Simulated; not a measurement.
**Moving the knobs of a GW run on BiAs (buckled honeycomb monolayer)**

A base run on BiAs (buckled honeycomb monolayer), then changed inputs.

Method: G0W0 on PBEsol, plane waves, PAW; PAW set soft_1.

In doubt: GW ran without a cut-off Coulomb interaction for the vacuum (step 4), so the values of those runs are not to be relied on.

### 1. The structure

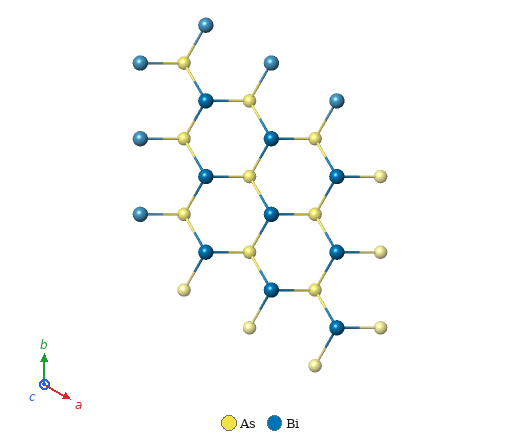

The cell as given, from above (arsenic yellow, bismuth blue). 3×3×1 cells are drawn. Some periodic images of atoms are drawn too.

The cell holds 2 atoms: 1 As and 1 Bi. Its edges and angles: a = 3.930 Å, b = 3.930 Å, c = 26.300 Å, α = 90.0°, β = 90.0°, γ = 120.0°. Vacuum lies along c.

The structure was relaxed with PBEsol. The runs that relaxed it are not among those shown. Spin-orbit coupling is left out unless a step names it. The Coulomb interaction is cut off across the vacuum.

### 2. The base run: 3×3×1 mesh, 317 empty bands, screening to 54 eV, PAW set soft_1 files

G0W0 replaces the xc potential by the self-energy, built once from these orbitals. Only a window of levels is corrected, while the sums run over the empty bands that the input names. This step takes PAW set soft_1 files.

input.yaml reads:

```yaml
crystal:
  lattice:
    - [3.9304314177, 0.0, 0.0]
    - [-1.9652157088, 3.4038534556, 0.0]
    - [0.0, 0.0, 26.3]
  atoms:
    - { symbol: As, position: [0.3333333333, 0.6666666667, 0.4706278333] }
    - { symbol: Bi, position: [0.6666666667, 0.3333333333, 0.5293721667] }
  periodic: [true, true, false]
kpoints:
  mp_grid: { grid: [3, 3, 1] }
hamiltonian:
  xc: pbesol
  pseudopotentials: { kind: paw, paw: { folder: soft_1 }, xc_functional: pbe }
scf:
  occupations: { method: fixed }
gw:
  n_empty_bands: 317
  ecut_chi: 54.0
  qp_bands: [v2, c2]
  qp_kpoints: band_edges
  screening: { model: contour_deformation }
```

Launch:

```sh
$ dft run input.yaml --threads 4 --pin off --max-ram 17510MiB --backend cpu --events-out ev --progress --plain --runs-dir out
```

Numbers of over 12 decimals in the logs are rounded to 6 here.

What it wrote:

```text
Engine: dft, x86_64-unknown-linux-gnu
Pseudopotentials: kind: paw
Pseudopotential: As, paw, valence charge 15, recommended cutoff 420 eV (normal), soft_1/As.paw
Pseudopotential: Bi, paw, valence charge 15, recommended cutoff 420 eV (normal), soft_1/Bi.paw
Functional definition: PBEsol
  exchange = pbesol_x
  correlation = pbesol_c
Crystal: 2 atoms, lattice volume = 351.858 Å³
Basis set: ecut = 420 eV, 6951 PW (Γ)
Bands: 19, of which v1, the nominal top of the filled ones, is band 15 counted from 1 (14 counted from 0)
Symmetry: 6 space group operations
Space group: P3m1 (ITA 156), of the structure as read, at distance tolerance 7.1e-5 Å
k-points: 3 of 9 (time reversal used)
Non-local potential: As, projectors of the file, l = 0: 2, l = 1: 2, l = 2: 3, l = 3: 1
Non-local potential: Bi, projectors of the file, l = 0: 2, l = 1: 2, l = 2: 2, l = 3: 1
PAW form: soft (Blöchl's): semilocal exchange-correlation on the pseudo side does not see the compensation charge
PAW frozen core: As, regenerated for the run's functional, and the local potential with it (the file was generated under x = pbe(κ = 0.804, μ = 0.219515), c = pbe(β = 0.066725))
PAW frozen core: Bi, regenerated for the run's functional, and the local potential with it (the file was generated under x = pbe(κ = 0.804, μ = 0.219515), c = pbe(β = 0.066725))
PAW one-centre angular grid: As, 590 points (default); XC on 64 Gauss nodes
PAW one-centre angular grid: Bi, 590 points (default); XC on 64 Gauss nodes
Initial density: superposition of atomic densities (neutral atoms: chi_scale 0, normalization atom)
Initial wavefunctions: pseudopotential atomic-orbital guess
Functional: x = pbesol(κ = 0.804, μ = 0.123457), c = pbesol(β = 0.046)
SCF iter   1: F=—  HF=-17056.978059 eV  |F-HF|=—  |Δ(HF+E_count)|=         —  Δρ=1.22e-2  dr2=2.10e0  ethr=3.10e-3  ⟨swp⟩=7.0  Hψ=289  notcnv=0  defer=4
preconditioner: auto → none  [insulator: Δε(μ)=1.419 eV  Ē_g=9.045 eV  n_scr=14 (ndim 8)  ℏωp=6.3 eV  f_vac=0.769  ε∞_Penn≈1.5]
SCF iter   2: F=—  HF=-17058.986887 eV  |F-HF|=—  |Δ(HF+E_count)|=    2.01e0  Δρ=2.25e-2  dr2=2.34e1  ethr=3.10e-3  ⟨swp⟩=5.0  Hψ=160  notcnv=0  defer=6  recentre
SCF iter   3: F=—  HF=-17056.767197 eV  |F-HF|=—  |Δ(HF+E_count)|=    2.22e0  Δρ=7.80e-3  dr2=6.04e-1  ethr=3.10e-3  ⟨swp⟩=5.0  Hψ=177  notcnv=0  defer=6
SCF iter   4: F=—  HF=-17056.689702 eV  |F-HF|=—  |Δ(HF+E_count)|=   7.75e-2  Δρ=3.79e-3  dr2=4.38e-2  ethr=2.01e-3  ⟨swp⟩=3.0  Hψ=89  notcnv=0  defer=5
SCF iter   5: F=—  HF=-17056.681582 eV  |F-HF|=—  |Δ(HF+E_count)|=   8.12e-3  Δρ=3.78e-4  dr2=2.06e-3  ethr=1.46e-4  ⟨swp⟩=3.3  Hψ=124  notcnv=0  defer=5
SCF iter   6: F=—  HF=-17056.681212 eV  |F-HF|=—  |Δ(HF+E_count)|=   3.70e-4  Δρ=2.69e-4  dr2=1.61e-4  ethr=6.86e-6  ⟨swp⟩=3.7  Hψ=118  notcnv=0  defer=5
[...]
SCF 1 converged in 10 iterations: F = -17056.681189 eV  dr2 = 5.70e-9
[...]
NSCF: frozen V_eff on 3 k-points
G₀W₀ screening: q 1/3
[... further progress lines ...]
NSCF: frozen V_eff on 1 k-points
SCF converged after 10 iterations
Free energy (F): -17056.681189 eV
Harris-Foulkes:  -17056.681189 eV  (|F-HF|=1.16e-9)
Internal energy: -17056.681189 eV  (E = F + TS)
E sigma→0 (E₀):  -17056.681189 eV
Fermi energy:    -4.488670 eV
--- Per-component energies (eV) ---
  E_band       = -759.305937
  E_kinetic    = 352.423651
  E_local      = -37055.122079  (includes V_loc(G=0)·N_el)
  E_nonlocal   = 18.465183
  E_hartree    = 18268.825625
  E_xc         = -219.245953
  E_vxc        = -203.089704  (∫ρ·V_xc dr)
  E_paw        = -12481.087084  (= ΣΔE_a)
  E_vpaw       = -409.640226  (= ΣTr[D̂ρ^β])
  E_aug_tail   = 0.000205  (compensation charges beyond the density's cutoff)
  E_ewald      = 14058.003040
  E_core_change = 1.056224  (= ΣΔE_core)
  E_smearing   = -0.000000  (= −TS)
  E_closure    = -0.000000  (closes the sum)
  Σ components = -17056.681189   (vs F -17056.681189, Δ=0.00e0)
--- Band table (eV) ---
  k-point 0: bands = [... 11 lower, -12.2860, -5.2900, -4.4887, -4.4887, -3.4390, -1.2185, -1.2185, -0.7101]
  k-point 1: bands = [... 11 lower, -12.9090, -7.8120, -5.8183, -5.5611, -3.3121, -1.3119, -0.5437, 0.5654]
  k-point 2: bands = [... 11 lower, -14.3059, -8.2976, -6.6505, -6.4900, -2.9322, -1.1328, -0.5066, 2.3509]
--- G₀W₀: contour deformation, 7 samples at zero and on the imaginary axis and 1 off it, 9 q-points, 317 empty bands' worth ---
  eigenvalues of the whole cell's RPA ε∞ on this k-mesh (on a slab, of 1 + 4πα/V) = 1.1552, 15.2366, 15.2366; static W/v taken at q = 0 is 0.303747
  gw.qp_kpoints: band_edges: 2 of 3 stored k-points solved, in 1 pass; an edge of the gap read off the rows below is read off those points alone
    valence top: of the k-points left out ik 2 came nearest to being solved in a further pass, in band 15 (counted from 1, as in the quasiparticle table): it holds the edge there only if its correction is more favourable than any solved in that band by at least 2.001 eV; those differ by 0.065 eV
    conduction bottom: of the k-points left out ik 2 came nearest to being solved in a further pass, in band 16 (counted from 1, as in the quasiparticle table): it holds the edge there only if its correction is more favourable than any solved in that band by at least 0.380 eV; those differ by 0.162 eV
    ik  band        ε_KS         Σx   Σc(E_QP)       V_xc       Z   E_QP_lin       E_QP  E_QP is
     0    14     -4.4887   -16.2562     1.6935   -14.5831  0.6751    -4.4683    -4.4683  root
     0    15     -4.4887   -16.2562     1.6935   -14.5831  0.6751    -4.4683    -4.4683  root
     0    16     -3.4390    -8.4244    -3.6686   -12.4324  0.6929    -3.0915    -3.0997  root
     0    17     -1.2185    -9.5971    -3.8232   -13.8318  0.7001    -0.7959    -0.8069  root
     1    14     -5.8183   -15.8280     2.0372   -13.7489  0.6570    -5.8604    -5.8603  root
     1    15     -5.5611   -14.5356     1.6190   -12.8721  0.6690    -5.6053    -5.6056  root
     1    16     -3.3121    -7.5294    -3.3837   -11.0903  0.6889    -3.1329    -3.1349  root
     1    17     -1.3119    -7.0251    -3.8256   -11.0657  0.7629    -1.0874    -1.0970  root
```

Elapsed: 12 s, on 4 threads of Intel Xeon 6975P-C (Granite Rapids), shared host; peak memory 2.2 GiB.

Numbers from this step:

| Quantity | Value |
| --- | --- |
| bands summed | 332 |
| plane waves in the screening matrix | 337 |
| q-points in the mesh | 9 |
| G0W0 gap on the mesh | 1.333 eV |
| k of the valence top | 0, 0, 0 |
| k of the conduction bottom | 0, 0.3333, 0 |
| starting gap on the mesh | 1.050 eV |
| Z at the valence top | 0.6751 |
| Z at the conduction bottom | 0.6889 |
| least direct G0W0 gap on the computed points | 1.369 eV |

The gap on the mesh goes from 1.05 eV to 1.33 eV, a correction of +0.28 eV, though a band edge has moved to another state.

### 3. Variant: taller cell

The cell differs from the one that the last finished run ended in (c 26.300 → 38.300 Å).

input.yaml, the sections that differ from step 2:

```yaml
crystal:
  lattice:
    - [3.9304314177, 0.0, 0.0]
    - [-1.9652157088, 3.4038534556, 0.0]
    - [0.0, 0.0, 38.3]
  atoms:
    - { symbol: As, position: [0.3333333333, 0.6666666667, 0.4798306009] }
    - { symbol: Bi, position: [0.6666666667, 0.3333333333, 0.5201693991] }
  periodic: [true, true, false]
gw:
  n_empty_bands: 461
  ecut_chi: 54.0
  qp_bands: [v2, c2]
  qp_kpoints: band_edges
  screening: { model: contour_deformation }
# kpoints, hamiltonian, scf: as in step 2
```

What it wrote:

```text
[...]
Crystal: 2 atoms, lattice volume = 512.401 Å³
Basis set: ecut = 420 eV, 10149 PW (Γ)
Bands: 19, of which v1, the nominal top of the filled ones, is band 15 counted from 1 (14 counted from 0)
[... 1 set-up line left out ...]
[...]
k-points: 3 of 9 (time reversal used)
[...]
SCF iter   1: F=—  HF=-17056.977388 eV  |F-HF|=—  |Δ(HF+E_count)|=         —  Δρ=1.01e-2  dr2=2.10e0  ethr=3.10e-3  ⟨swp⟩=7.0  Hψ=291  notcnv=0  defer=5
[...]
SCF iter  10: F=-17056.681223 eV  HF=-17056.681223 eV  |F-HF|=3.81e-8  |Δ(HF+E_count)|=   8.47e-8  Δρ=2.20e-6  dr2=4.43e-8  ethr=3.33e-10  ⟨swp⟩=16.0  Hψ=371  notcnv=0
SCF 1 converged in 10 iterations: F = -17056.681223 eV  dr2 = 4.43e-8
[...]
NSCF: frozen V_eff on 3 k-points
G₀W₀ screening: q 1/3
[... further progress lines ...]
[...]
SCF converged after 10 iterations
Free energy (F): -17056.681223 eV
[...]
Internal energy: -17056.681223 eV  (E = F + TS)
E sigma→0 (E₀):  -17056.681223 eV
Fermi energy:    -4.488982 eV
[...]
--- Band table (eV) ---
  k-point 0: bands = [... 11 lower, -12.2863, -5.2902, -4.4890, -4.4890, -3.4393, -1.2188, -1.2188, -0.7328]
  k-point 1: bands = [... 11 lower, -12.9093, -7.8123, -5.8186, -5.5613, -3.3124, -1.3121, -0.5440, 0.5564]
  k-point 2: bands = [... 11 lower, -14.3062, -8.2979, -6.6508, -6.4903, -2.9324, -1.1330, -0.5068, 2.3507]
[...]
0    14     -4.4890   -16.2562     1.6902   -14.5831  0.6750    -4.4718    -4.4718  root
     0    15     -4.4890   -16.2562     1.6902   -14.5831  0.6750    -4.4718    -4.4718  root
     0    16     -3.4393    -8.4245    -3.6709   -12.4325  0.6928    -3.0941    -3.1022  root
     0    17     -1.2188    -9.5971    -3.8255   -13.8319  0.7000    -0.7989    -0.8096  root
     1    14     -5.8186   -15.8280     2.0346   -13.7489  0.6570    -5.8633    -5.8632  root
     1    15     -5.5613   -14.5356     1.6169   -12.8721  0.6689    -5.6076    -5.6079  root
     1    16     -3.3124    -7.5295    -3.3853   -11.0904  0.6889    -3.1347    -3.1367  root
     1    17     -1.3121    -7.0252    -3.8273   -11.0658  0.7633    -1.0894    -1.0989  root
```

The job ended after 31 s (4 threads; peak memory 4.1 GiB; 1.9 min of CPU time).

The G0W0 gap on the mesh is 1.335 eV.

Against the base:

```csv
setting,base,variant
empty bands,317,461
cell height (Å),26.3,38.3
```

```csv
quantity,variant,base
starting gap on the mesh,1.050,1.050
G0W0 gap on the mesh,1.335,1.333
least direct G0W0 gap on the computed points,1.370,1.369
Z at the valence top,0.675,0.675
Z at the conduction bottom,0.689,0.689
```

### 4. Variant: repeated sheets, Coulomb interaction not cut

The cell differs from the one that the last finished run ended in (c 38.300 → 13.600 Å).

input.yaml, the sections that differ from step 3:

```yaml
crystal:
  lattice:
    - [3.9304314177, 0.0, 0.0]
    - [-1.9652157088, 3.4038534556, 0.0]
    - [0.0, 0.0, 13.6]
  atoms:
    - { symbol: As, position: [0.3333333333, 0.6666666667, 0.4431994128] }
    - { symbol: Bi, position: [0.6666666667, 0.3333333333, 0.5568005872] }
  periodic: [true, true, true]
gw:
  n_empty_bands: 163
  ecut_chi: 54.0
  qp_bands: [v2, c2]
  qp_kpoints: band_edges
  screening: { model: contour_deformation }
# kpoints, hamiltonian, scf: as in step 3
```

What it wrote:

```text
[...]
Crystal: 2 atoms, lattice volume = 181.949 Å³
Basis set: ecut = 420 eV, 3621 PW (Γ)
Bands: 19, of which v1, the nominal top of the filled ones, is band 15 counted from 1 (14 counted from 0)
[... 1 set-up line left out ...]
[...]
k-points: 3 of 9 (time reversal used)
[...]
SCF iter   1: F=—  HF=-17056.976484 eV  |F-HF|=—  |Δ(HF+E_count)|=         —  Δρ=1.70e-2  dr2=1.74e0  ethr=3.10e-3  ⟨swp⟩=5.7  Hψ=252  notcnv=0  defer=6
[...]
SCF iter   8: F=-17056.684666 eV  HF=-17056.684666 eV  |F-HF|=1.21e-7  |Δ(HF+E_count)|=   5.39e-7  Δρ=7.32e-6  dr2=5.48e-8  ethr=3.33e-10  ⟨swp⟩=7.7  Hψ=272  notcnv=0
SCF 1 converged in 8 iterations: F = -17056.684666 eV  dr2 = 5.48e-8
[...]
G₀W₀ screening: q 1/3
[... further progress lines ...]
[...]
SCF converged after 8 iterations
Free energy (F): -17056.684666 eV
[...]
Internal energy: -17056.684666 eV  (E = F + TS)
E sigma→0 (E₀):  -17056.684666 eV
Fermi energy:    -0.174227 eV
[...]
--- Band table (eV) ---
  k-point 0: bands = [... 11 lower, -7.9714, -0.9747, -0.1742, -0.1742, 0.8833, 3.0961, 3.0961, 3.8487]
  k-point 1: bands = [... 11 lower, -8.5943, -3.4976, -1.5039, -1.2469, 1.0043, 3.0110, 3.7712, 5.0984]
  k-point 2: bands = [... 11 lower, -9.9905, -3.9832, -2.3395, -2.1731, 1.3833, 3.1863, 3.8163, 6.7039]
[...]
0    14     -0.1742   -16.3293     1.7806   -14.5827  0.6905    -0.1403    -0.1402  root
     0    15     -0.1742   -16.3293     1.7806   -14.5827  0.6905    -0.1403    -0.1402  root
     0    16      0.8833    -8.3569    -3.7194   -12.4642  0.7085     1.2800     1.2712  root
     0    17      3.0961    -9.5568    -3.8358   -13.8318  0.7156     3.5431     3.5354  root
     1    14     -1.5039   -15.9060     2.1232   -13.7487  0.6720    -1.5380    -1.5379  root
     1    15     -1.2469   -14.6888     1.7403   -12.8751  0.6838    -1.3201    -1.3203  root
     1    16      1.0043    -7.4431    -3.4345   -11.0947  0.7046     1.2240     1.2215  root
     1    17      3.0110    -6.9712    -3.8805   -11.1056  0.7773     3.2777     3.2648  root
     2    14     -2.3395   -15.0494     2.2690   -12.7134  0.6408    -2.4066    -2.4065  root
     2    15     -2.1731   -15.0509     2.1623   -12.7775  0.6853    -2.2853    -2.2841  root
     2    16      1.3833    -7.2011    -3.4048   -10.7896  0.7005     1.5687     1.5669  root
     2    17      3.1863    -7.2008    -3.9097   -11.4206  0.9072     3.5299     3.4964  root
```

Elapsed: 2.8 s, on 4 threads; peak memory 0.89 GiB; 9 s of CPU time.

Against the base:

```csv
setting,base,variant
empty bands,317,163
cell height (Å),26.3,13.6
Coulomb cut-off,across the vacuum,none
```

| quantity | variant | base |
| --- | --- | --- |
| starting gap on the mesh | 1.058 | 1.050 |
| G0W0 gap on the mesh | 1.362 | 1.333 |
| least direct G0W0 gap on the computed points | 1.411 | 1.369 |
| Z at the valence top | 0.691 | 0.675 |
| Z at the conduction bottom | 0.705 | 0.689 |

### 5. Summary of results

| Item | Value |
| --- | --- |
| base | 1.33 eV, 12 s |
| taller cell | 1.34 eV, 31 s |
| repeated sheets, Coulomb interaction not cut | 1.36 eV, 2.8 s |

In words: Taller cell: the gap moves by +0.002 eV and the time by a factor of 2.5. The variant differs from the base in empty bands and cell height together, so the change can't be laid to one of them. Repeated sheets, Coulomb interaction not cut: the gap moves by +0.03 eV and the time by a factor of 0.23; such settings are too crude to quote. The variant differs from the base in empty bands, cell height and Coulomb cut-off together, so the change can't be laid to one of them. All runs here use a coarse mesh and modest cutoffs; they test settings and are not final values. Mesh or cutoff lie under what a gap needs, so these runs test behaviour and cost; their gaps are not to be quoted. Where an edge is built on 6p states of lead, bismuth or thallium, scalar-relativistic gaps usually stand too wide, by a few tenths to over one eV. The mesh in the plane is coarse for a sheet; gap and any exciton binding can still move on denser ones. The many-body steps are scalar-relativistic: spin-orbit coupling is not in them.

[Paths, hosts, dates, memory and timing lines, banners, echoed tables and standing remarks are left out of the program output.]

[Logs are printed without paths, hosts, clocks, repeated set-up lines and the standing remarks that a program may print on its own settings, such as how far it seeks lower states.]

[Runs of the session that timed out or met a known fault of the program may be left out.]

[Cells called generated may have been cut or substituted from an entry of the Crystallography Open Database or the Materials Project.]

[Hosts, paths, dates, database ids (printed as entryN), source tags and the programs' standing remarks are cut or masked in the printed files.]
